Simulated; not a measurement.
**H2O (water) at UB97-D3(BJ)-ATM/IGLO-II (sfX2C, density fitting with def2-universal-jkfit, damping of pbe0)**

What is the vertical electron affinity of H2O (water) at UB97-D3(BJ)-ATM/IGLO-II (sfX2C, density fitting with def2-universal-jkfit, damping of pbe0)? 

The results are computed with an electronic-structure code.

7 further runs of the same task are left out: 3 for a known fault of the program, 2 that didn't finish, 2 set aside as unsound or not needed.

### 1 The system as given

H2O has 3 atoms, charge 0, and is taken as a singlet. SMILES: `O`. The shape is that of a PBE0-D4/def2-TZVP optimisation.

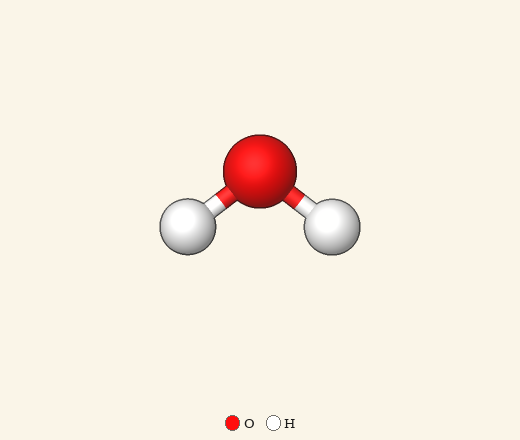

Viewed from a chosen angle; oxygen red, hydrogen white.

### 2 The energy at UB97-D3(BJ)-ATM/IGLO-II (sfX2C, density fitting with def2-universal-jkfit, damping of pbe0)

File in.yaml:

```yaml
crystal:
  periodic: [false, false, false]
  atoms:
    - {symbol: O, position_ang: [-0.302700, 0.200200, -0.140600]}
    - {symbol: H, position_ang: [0.466500, 0.548400, 0.315300]}
    - {symbol: H, position_ang: [-0.163800, -0.748600, -0.174700]}
basis:
  gaussian:
    orbitals: IGLO-II.json
    fitting: {mean_field: def2-universal-jkfit}
total_charge: 0
magnetization:
  spin_polarized: true
hamiltonian:
  xc: {name: B97}
  dispersion: {method: d3bjatm, functional: pbe0}
  pseudopotentials: {relativity: scalar}
output: {orbitals: {seedname: orbitals}}
```

The basis set IGLO-II is read from a file made from the Basis Set Exchange's data (not shown).

Command:

```sh
$ dft run in.yaml --threads 1 --pin off --max-ram 2610MiB --events-out events.jsonl --progress --plain --runs-dir runs
```

Log:

```text
Warning: RAYON_NUM_THREADS=1 ignored (pool sized by the plan → 1); use --threads N
Functional definition: B97
  name "B97"
  parameter cx = 0.1943
  parameter cx0 = 0.8094
  parameter cx1 = 0.5073
  parameter cx2 = 0.7481
  parameter css0 = 0.1737
  parameter css1 = 2.3487
  parameter css2 = -2.4868
  parameter cos0 = 0.9454
  parameter cos1 = 0.7471
  parameter cos2 = -4.5961
  exchange = spin_sum(e_x_unif_s*poly(b97_u_x, cx0, cx1, cx2)) + cx*exact_x
  correlation = spin_sum(e_c_pw_same_spin*poly(b97_u_same, css0, css1, css2))
      + integral(e_c_pw_opposite_spin*poly(b97_u_opposite, cos0, cos1, cos2))
113 factors; integrals over basis functions are off by at most 1.3e0 eV
mean field evaluation 1: about -2076.8648 eV, gradient 3.6e1 eV
mean field evaluation 2: about -2071.8337 eV, gradient 5.3e1 eV
mean field evaluation 4: about -2080.9363 eV, gradient 1.4e-1 eV
mean field evaluation 8: about -2080.9369 eV, gradient 2.4e-4 eV
mean field -2080.93692629 eV, -76.4730215313 hartree, gradient 5.7e-5 eV, S^2 0.000000; 0 other end points of the search recorded, 0 dependent functions left out
reference -2080.93693769 eV, -76.4730219504 hartree; 5, 5 occupied and 29, 29 virtual orbitals, 113 factors
Total energy: -2080.94447134 eV, -76.4732988070 hartree
Relativity: scalar
```

Run time: 0.76 s. Hardware: 1 thread of Arm Neoverse V2, shared host.

### 3 The doublet anion

Edit in.yaml of step 2 so:

```diff
@@ -10,5 +10,4 @@
     fitting: {mean_field: def2-universal-jkfit}
-total_charge: 0
-magnetization:
-  spin_polarized: true
+output: {orbitals: {seedname: orbitals}}
+total_charge: -1
 hamiltonian:
@@ -17,2 +16,4 @@
   pseudopotentials: {relativity: scalar}
-output: {orbitals: {seedname: orbitals}}
+magnetization:
+  spin_polarized: true
+  initial_magnetization: 1
```

The basis set IGLO-II is read from a file made from the Basis Set Exchange's data (not shown).

Command:

```sh
$ dft run in.yaml --threads 1 --pin off --max-ram 2610MiB --events-out events.jsonl --progress --plain --runs-dir runs
```

Log, cut to the lines that bear on the results:

```text
Warning: RAYON_NUM_THREADS=1 ignored (pool sized by the plan → 1); use --threads N
[... 2 set-up lines as earlier in the session ...]
[...]
      + integral(e_c_pw_opposite_spin*poly(b97_u_opposite, cos0, cos1, cos2))
113 factors; integrals over basis functions are off by at most 1.3e0 eV
[...]
mean field -2077.48223705 eV, -76.3460640436 hartree, gradient 1.2e-5 eV, S^2 0.750409; 2 other end points of the search recorded, 0 dependent functions left out
reference -2077.48227052 eV, -76.3460652736 hartree; 6, 5 occupied and 28, 29 virtual orbitals, 113 factors
Total energy: -2077.48980418 eV, -76.3463421303 hartree
Relativity: scalar
```

It took 0.84 s on 1 thread of Arm Neoverse V2, shared host.

### 4 What came out

Level: UB97-D3(BJ)-ATM/IGLO-II (sfX2C, density fitting with def2-universal-jkfit, damping of pbe0).

```
                                         quantity         value
                        singlet H2O: total energy  -76.47330 Eh
                         singlet H2O: HOMO energy      -8.18 eV
                         singlet H2O: LUMO energy       1.12 eV
                       singlet H2O: HOMO–LUMO gap       9.30 eV
                   singlet H2O: dispersion energy  -0.73 kJ/mol
                      doublet anion: total energy  -76.34634 Eh
doublet anion: HOMO energy (highest over α and β)       5.71 eV
 doublet anion: LUMO energy (lowest over α and β)       7.80 eV
                 doublet anion: dispersion energy  -0.73 kJ/mol
                              doublet anion: ⟨S²⟩         0.750
vertical electron affinity (to the doublet anion)     -3.455 eV
```

The anion lies 3.45 eV (333 kJ/mol) above the neutral: the electron isn't bound at this level, and such a value depends on the basis. Without diffuse functions anions come out too high. The HOMO (doublet anion) lies at positive energy, 5.71 eV; only total energies tell whether the electron is bound.
